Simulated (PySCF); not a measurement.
# RuO4: NMR shieldings

Aim: compute the NMR shieldings of RuO4 (`[O]=[Ru](=[O])(=[O])=[O]`).

Programs: PySCF 2.14.0, with routines of our own; each step states its level. All values are computed. Atoms count from 0.

### 1 The starting structure

5 atoms, charge 0, multiplicity 1; geometry from: GFN2-xTB.

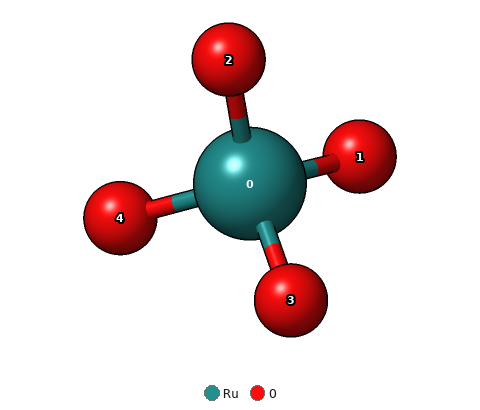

The starting geometry (ruthenium teal, oxygen red); sticks join atoms by distance alone.

### 2 NMR shieldings: PBE0/pcJ-1 Ru:dyall-v2z, spin–orbit

What the job is given:

```
{"job": {"xc": "PBE0", "basis": {"default": "pcJ-1", "Ru": "dyall-v2z"}, "rel": "so", "kind": "hnmr"}, "charge": 0, "multiplicity": 1}
Ru     0.000040     0.000090     0.000170
O      0.009950    -0.016970     1.603950
O      1.508730     0.009700    -0.544120
O     -0.763100     1.312900    -0.516050
O     -0.755630    -1.305720    -0.543950
```

With the program's defaults for keys left out, this is: PBE0/pcJ-1 Ru:dyall-v2z GIAO NMR shielding, X2C with spin-orbit coupling, screened-nuclear two-electron part, Gaussian nuclei, gas phase.

Started as:

```console
$ OMP_NUM_THREADS=1 python heavy_run.py task.json out
```

This one command runs all jobs of the session in turn.

The program printed:

```text
spin-free SCF
coarse grid: 28808 points
cycle   1  E = -4827.2936572852  dE =  3.907e+00  |g| = 4.452e+00  |ddm| = 2.557e+00
cycle   2  E = -4811.1532554556  dE =  1.614e+01  |g| = 1.265e+01  |ddm| = 8.511e+00
cycle   3  E = -4828.1614129961  dE = -1.701e+01  |g| = 4.396e+00  |ddm| = 5.975e+00
cycle   4  E = -4830.5875009828  dE = -2.426e+00  |g| = 1.361e+00  |ddm| = 1.201e+00
cycle   5  E = -4830.5403309096  dE =  4.717e-02  |g| = 1.284e+00  |ddm| = 6.653e-01
cycle   6  E = -4830.8127818236  dE = -2.725e-01  |g| = 3.236e-01  |ddm| = 5.537e-01
cycle   7  E = -4830.8175644272  dE = -4.783e-03  |g| = 2.450e-01  |ddm| = 1.748e-01
cycle   8  E = -4830.8283956232  dE = -1.083e-02  |g| = 3.036e-02  |ddm| = 1.201e-01
cycle   9  E = -4830.8285381827  dE = -1.426e-04  |g| = 1.141e-02  |ddm| = 1.700e-02
cycle  10  E = -4830.8285439671  dE = -5.784e-06  |g| = 8.707e-03  |ddm| = 7.295e-03
cycle  11  E = -4830.8285578695  dE = -1.390e-05  |g| = 7.774e-04  |ddm| = 3.984e-03
cycle  12  E = -4830.8285579730  dE = -1.036e-07  |g| = 9.651e-05  |ddm| = 4.219e-04
final grid: 59056 points
cycle  13  E = -4830.8282206757  dE = -9.184e-07  |g| = 7.252e-04  |ddm| = 5.706e-04
cycle  14  E = -4830.8282205897  dE =  8.605e-08  |g| = 7.951e-04  |ddm| = 3.855e-04
cycle  15  E = -4830.8282205632  dE =  2.652e-08  |g| = 8.948e-04  |ddm| = 6.383e-04
cycle  16  E = -4830.8282206801  dE = -1.169e-07  |g| = 1.538e-04  |ddm| = 3.642e-04
cycle  17  E = -4830.8282206840  dE = -3.967e-09  |g| = 1.317e-05  |ddm| = 6.600e-05
converged SCF energy = -4830.8282206840
two-component SCF
cycle   1  E = -4830.5374355787  dE = -4.831e+03  |FDS-SDF| = 5.798e+01
cycle   2  E = -4831.1849536666  dE = -6.475e-01  |FDS-SDF| = 2.099e-01
cycle   3  E = -4831.1852902742  dE = -3.366e-04  |FDS-SDF| = 8.681e-03
cycle   4  E = -4831.1853092806  dE = -1.901e-05  |FDS-SDF| = 8.957e-03
cycle   5  E = -4831.1853170632  dE = -7.783e-06  |FDS-SDF| = 4.788e-03
cycle   6  E = -4831.1853223443  dE = -5.281e-06  |FDS-SDF| = 1.583e-03
cycle   7  E = -4831.1853234816  dE = -1.137e-06  |FDS-SDF| = 2.493e-04
cycle   8  E = -4831.1853235386  dE = -5.700e-08  |FDS-SDF| = 1.060e-04
cycle   9  E = -4831.1853235459  dE = -7.256e-09  |FDS-SDF| = 7.850e-05
converged, E = -4831.1853235459

Field gradients (au) and densities at the nuclei (bohr^-3)
atom        Vxx        Vyy        Vzz        centre      nuclear mean
  0 Ru    -0.0002    -0.0033     0.0035     108445.075     106456.752
  1 O     -0.2332    -0.2338     0.4671        311.882        311.872
  2 O     -0.2331    -0.2341     0.4672        311.882        311.872
  3 O     -0.2332    -0.2339     0.4671        311.882        311.872
  4 O     -0.2335    -0.2337     0.4672        311.882        311.872
without picture change
  0 Ru                           0.0037                    215535.734

Core orbital energies (eV)
atom   shell        mean    spread
  0 Ru 1s       -21992.832   0.000
  0 Ru 2s        -3190.005   0.000
  0 Ru 3s         -577.660   0.000
  0 Ru 4s          -89.217   0.000
  0 Ru 2p1/2     -2945.517   0.000
  0 Ru 2p3/2     -2814.890   0.000
  0 Ru 3p1/2      -482.559   0.000
  0 Ru 3p3/2      -460.091   0.000
  0 Ru 4p1/2       -60.327   0.000
  0 Ru 4p3/2       -56.905   0.000
  0 Ru 3d3/2      -292.137   0.000
  0 Ru 3d5/2      -287.840   0.001

vertical triplet (scalar unrestricted SCF): 3.269 eV

Shielding tensors (ppm)
atom      isotropic    diamagn.    paramagn.     s11        s22        s33       span
  0 Ru    -1185.01     4006.97    -5191.98   -1185.62   -1184.99   -1184.42       1.21
  1 O      -635.13      400.86    -1035.99    -890.79    -507.52    -507.06     383.74
  2 O      -635.04      400.86    -1035.90    -890.92    -507.36    -506.83     384.09
  3 O      -635.02      400.86    -1035.88    -890.89    -507.43    -506.73     384.17
  4 O      -634.91      400.86    -1035.76    -890.93    -507.01    -506.78     384.15
```

Run time: 2.2 min. Hardware: 1 thread of Arm Neoverse V2, shared host; peak memory 1.2 GiB.

In short:

| quantity | value |
| --- | --- |
| energy from spin-orbit coupling | -0.3571 Eh |

### 3 NMR shieldings: PBE0/pcJ-1 Ru:dyall-v2z, spin–orbit

What the job is given:

```
{"job": {"xc": "PBE0", "basis": {"default": "pcJ-1", "Ru": "dyall-v2z"}, "rel": "so", "snso": false, "kind": "hnmr"}, "charge": 0, "multiplicity": 1}
Ru     0.000040     0.000090     0.000170
O      0.009950    -0.016970     1.603950
O      1.508730     0.009700    -0.544120
O     -0.763100     1.312900    -0.516050
O     -0.755630    -1.305720    -0.543950
```

With the program's defaults for keys left out, this is: PBE0/pcJ-1 Ru:dyall-v2z GIAO NMR shielding, X2C with spin-orbit coupling, one-electron part alone, Gaussian nuclei, gas phase.

The program printed:

```text
spin-free SCF
coarse grid: 28808 points
cycle   1  E = -4827.2936572852  dE =  3.907e+00  |g| = 4.452e+00  |ddm| = 2.557e+00
cycle   2  E = -4811.1532554556  dE =  1.614e+01  |g| = 1.265e+01  |ddm| = 8.511e+00
cycle   3  E = -4828.1614129961  dE = -1.701e+01  |g| = 4.396e+00  |ddm| = 5.975e+00
cycle   4  E = -4830.5875009828  dE = -2.426e+00  |g| = 1.361e+00  |ddm| = 1.201e+00
cycle   5  E = -4830.5403309096  dE =  4.717e-02  |g| = 1.284e+00  |ddm| = 6.653e-01
cycle   6  E = -4830.8127818236  dE = -2.725e-01  |g| = 3.236e-01  |ddm| = 5.537e-01
cycle   7  E = -4830.8175644272  dE = -4.783e-03  |g| = 2.450e-01  |ddm| = 1.748e-01
cycle   8  E = -4830.8283956232  dE = -1.083e-02  |g| = 3.036e-02  |ddm| = 1.201e-01
cycle   9  E = -4830.8285381827  dE = -1.426e-04  |g| = 1.141e-02  |ddm| = 1.700e-02
cycle  10  E = -4830.8285439671  dE = -5.784e-06  |g| = 8.707e-03  |ddm| = 7.295e-03
cycle  11  E = -4830.8285578695  dE = -1.390e-05  |g| = 7.774e-04  |ddm| = 3.984e-03
cycle  12  E = -4830.8285579730  dE = -1.036e-07  |g| = 9.651e-05  |ddm| = 4.219e-04
final grid: 59056 points
cycle  13  E = -4830.8282206757  dE = -9.184e-07  |g| = 7.252e-04  |ddm| = 5.706e-04
cycle  14  E = -4830.8282205897  dE =  8.605e-08  |g| = 7.951e-04  |ddm| = 3.855e-04
cycle  15  E = -4830.8282205632  dE =  2.652e-08  |g| = 8.948e-04  |ddm| = 6.383e-04
cycle  16  E = -4830.8282206801  dE = -1.169e-07  |g| = 1.538e-04  |ddm| = 3.642e-04
cycle  17  E = -4830.8282206840  dE = -3.967e-09  |g| = 1.317e-05  |ddm| = 6.600e-05
converged SCF energy = -4830.8282206840
two-component SCF
cycle   1  E = -4830.5082446995  dE = -4.831e+03  |FDS-SDF| = 6.067e+01
cycle   2  E = -4831.2224846447  dE = -7.142e-01  |FDS-SDF| = 2.210e-01
cycle   3  E = -4831.2229107004  dE = -4.261e-04  |FDS-SDF| = 1.022e-02
cycle   4  E = -4831.2229395634  dE = -2.886e-05  |FDS-SDF| = 1.112e-02
cycle   5  E = -4831.2229522823  dE = -1.272e-05  |FDS-SDF| = 5.600e-03
cycle   6  E = -4831.2229602743  dE = -7.992e-06  |FDS-SDF| = 1.943e-03
cycle   7  E = -4831.2229619914  dE = -1.717e-06  |FDS-SDF| = 2.980e-04
cycle   8  E = -4831.2229620793  dE = -8.790e-08  |FDS-SDF| = 1.318e-04
cycle   9  E = -4831.2229620933  dE = -1.408e-08  |FDS-SDF| = 9.469e-05
cycle  10  E = -4831.2229620973  dE = -3.966e-09  |FDS-SDF| = 8.797e-05
converged, E = -4831.2229620973

Field gradients (au) and densities at the nuclei (bohr^-3)
atom        Vxx        Vyy        Vzz        centre      nuclear mean
  0 Ru    -0.0001    -0.0034     0.0035     108446.534     106458.215
  1 O     -0.2336    -0.2342     0.4678        311.882        311.872
  2 O     -0.2334    -0.2344     0.4679        311.882        311.872
  3 O     -0.2336    -0.2342     0.4678        311.882        311.872
  4 O     -0.2339    -0.2340     0.4679        311.882        311.872
without picture change
  0 Ru                           0.0037                    215535.284

Core orbital energies (eV)
atom   shell        mean    spread
  0 Ru 1s       -21992.759   0.000
  0 Ru 2s        -3189.984   0.000
  0 Ru 3s         -577.653   0.000
  0 Ru 4s          -89.215   0.000
  0 Ru 2p1/2     -2949.855   0.000
  0 Ru 2p3/2     -2812.884   0.000
  0 Ru 3p1/2      -483.299   0.000
  0 Ru 3p3/2      -459.745   0.000
  0 Ru 4p1/2       -60.444   0.000
  0 Ru 4p3/2       -56.848   0.000
  0 Ru 3d3/2      -292.898   0.000
  0 Ru 3d5/2      -287.334   0.001

Shielding tensors (ppm)
atom      isotropic    diamagn.    paramagn.     s11        s22        s33       span
  0 Ru    -1193.82     4007.38    -5201.20   -1194.50   -1193.83   -1193.14       1.35
  1 O      -630.02      400.89    -1030.91    -883.70    -503.42    -502.94     380.75
  2 O      -629.85      400.88    -1030.74    -883.68    -503.24    -502.63     381.05
  3 O      -629.82      400.88    -1030.70    -883.63    -503.30    -502.52     381.11
  4 O      -629.68      400.88    -1030.56    -883.62    -502.85    -502.56     381.06
```

Run time: 1.8 min. Hardware: 1 thread of Arm Neoverse V2, shared host; peak memory 1.2 GiB.

In short:

| quantity | value |
| --- | --- |
| energy from spin-orbit coupling | -0.3947 Eh |

### 4 NMR shieldings: PBE0/pcJ-1 Ru:dyall-v2z, spin-free

What the job is given:

```
{"job": {"xc": "PBE0", "basis": {"default": "pcJ-1", "Ru": "dyall-v2z"}, "rel": "sf", "kind": "hnmr"}, "charge": 0, "multiplicity": 1}
Ru     0.000040     0.000090     0.000170
O      0.009950    -0.016970     1.603950
O      1.508730     0.009700    -0.544120
O     -0.763100     1.312900    -0.516050
O     -0.755630    -1.305720    -0.543950
```

Method: PBE0/pcJ-1 Ru:dyall-v2z GIAO NMR shielding, spin-free X2C, Gaussian nuclei, gas phase.

The program printed:

```text
spin-free SCF
coarse grid: 28808 points
cycle   1  E = -4827.2936572852  dE =  3.907e+00  |g| = 4.452e+00  |ddm| = 2.557e+00
cycle   2  E = -4811.1532554556  dE =  1.614e+01  |g| = 1.265e+01  |ddm| = 8.511e+00
cycle   3  E = -4828.1614129961  dE = -1.701e+01  |g| = 4.396e+00  |ddm| = 5.975e+00
cycle   4  E = -4830.5875009828  dE = -2.426e+00  |g| = 1.361e+00  |ddm| = 1.201e+00
cycle   5  E = -4830.5403309096  dE =  4.717e-02  |g| = 1.284e+00  |ddm| = 6.653e-01
cycle   6  E = -4830.8127818236  dE = -2.725e-01  |g| = 3.236e-01  |ddm| = 5.537e-01
cycle   7  E = -4830.8175644272  dE = -4.783e-03  |g| = 2.450e-01  |ddm| = 1.748e-01
cycle   8  E = -4830.8283956232  dE = -1.083e-02  |g| = 3.036e-02  |ddm| = 1.201e-01
cycle   9  E = -4830.8285381827  dE = -1.426e-04  |g| = 1.141e-02  |ddm| = 1.700e-02
cycle  10  E = -4830.8285439671  dE = -5.784e-06  |g| = 8.707e-03  |ddm| = 7.295e-03
cycle  11  E = -4830.8285578695  dE = -1.390e-05  |g| = 7.774e-04  |ddm| = 3.984e-03
cycle  12  E = -4830.8285579730  dE = -1.036e-07  |g| = 9.651e-05  |ddm| = 4.219e-04
final grid: 59056 points
cycle  13  E = -4830.8282206757  dE = -9.184e-07  |g| = 7.252e-04  |ddm| = 5.706e-04
cycle  14  E = -4830.8282205897  dE =  8.605e-08  |g| = 7.951e-04  |ddm| = 3.855e-04
cycle  15  E = -4830.8282205632  dE =  2.652e-08  |g| = 8.948e-04  |ddm| = 6.383e-04
cycle  16  E = -4830.8282206801  dE = -1.169e-07  |g| = 1.538e-04  |ddm| = 3.642e-04
cycle  17  E = -4830.8282206840  dE = -3.967e-09  |g| = 1.317e-05  |ddm| = 6.600e-05
converged SCF energy = -4830.8282206840
check of the scalar solution
cycle   1  E = -4830.8282206840  dE = -4.831e+03  |FDS-SDF| = 1.317e-05
cycle   2  E = -4830.8282206839  dE =  8.731e-11  |FDS-SDF| = 2.917e-05
converged, E = -4830.8282206839

Field gradients (au) and densities at the nuclei (bohr^-3)
atom        Vxx        Vyy        Vzz        centre      nuclear mean
  0 Ru    -0.0001    -0.0033     0.0035     108415.698     106427.340
  1 O     -0.2326    -0.2332     0.4657        311.882        311.872
  2 O     -0.2324    -0.2334     0.4658        311.882        311.872
  3 O     -0.2325    -0.2332     0.4657        311.882        311.872
  4 O     -0.2328    -0.2330     0.4658        311.882        311.872
without picture change
  0 Ru                           0.0037                    215539.905

Core orbital energies (eV)
atom   shell        mean    spread
  0 Ru 1s       -21993.468   0.000
  0 Ru 2s        -3190.143   0.000
  0 Ru 3s         -577.697   0.000
  0 Ru 4s          -89.225   0.000
  0 Ru 2p        -2857.248   0.000
  0 Ru 3p         -467.389   0.000
  0 Ru 4p          -58.013   0.000
  0 Ru 3d         -289.575   0.003

Shielding tensors (ppm)
atom      isotropic    diamagn.    paramagn.     s11        s22        s33       span
  0 Ru    -1694.80     4290.78    -5985.58   -1695.41   -1694.78   -1694.21       1.20
  1 O      -645.79      403.09    -1048.88    -921.15    -508.34    -507.87     413.28
  2 O      -645.65      403.09    -1048.73    -921.19    -508.17    -507.59     413.60
  3 O      -645.62      403.09    -1048.70    -921.14    -508.23    -507.48     413.66
  4 O      -645.49      403.08    -1048.57    -921.14    -507.79    -507.53     413.62
```

Run time: 33 s. Hardware: 1 thread of Arm Neoverse V2, shared host; peak memory 1.1 GiB.

[end of part 1 of 2]
